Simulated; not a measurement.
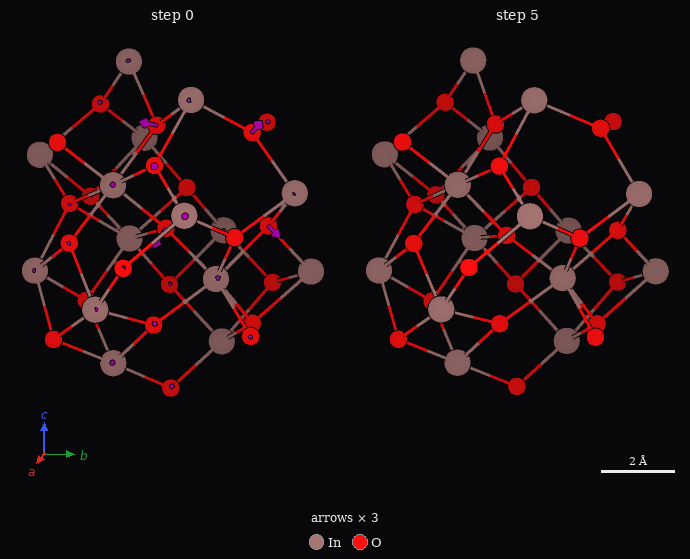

The structure of a defect cell of composition In₃₁O₄₈ before (left) and after (right) a relaxation, at one scale. The purple arrows give the displacements, 3 times their true length.

A ball-and-stick model of the atoms within 5.0 Å of the atom that moves most (axes of the cell of the calculation (origin shifted)), seen slightly off an axis.

All numbers below come from DFT, PBEsol, PAW, plane waves. Settings: plane-wave cutoff 420 eV; k-point mesh 1 × 1 × 1; mesh shifted by (0.25, 0.25, 0.25); collinear spin; atoms relaxed in a fixed cell; force threshold 0.03 eV/Å; at most 80 steps.

Summarise the run.

The atom that moves furthest is an O atom (0.24 Å along [1 −1 −2]). Largest moves by element: O 0.24 Å, In 0.07 Å. The cell stays as it was. Some distances before and after: In–O 2.235 → 2.095 Å, In–O 2.107 → 2.194 Å, In–O 2.212 → 2.125 Å, In–O 2.165 → 2.085 Å. Bond angles that change, for instance: O–In–O 80.6° → 92.5°, O–In–O 87.0° → 78.8°, In–O–In 125.0° → 132.9°. After 5 geometry steps the energy has fallen by 0.982 eV per cell of the calculation. The largest force component goes from 1.3 to 0.023 eV/Å. The run took 16 s on 1 × NVIDIA H100 80GB HBM3 with 4 threads of AMD EPYC 7R13 Processor, peak memory 1.3 GiB.
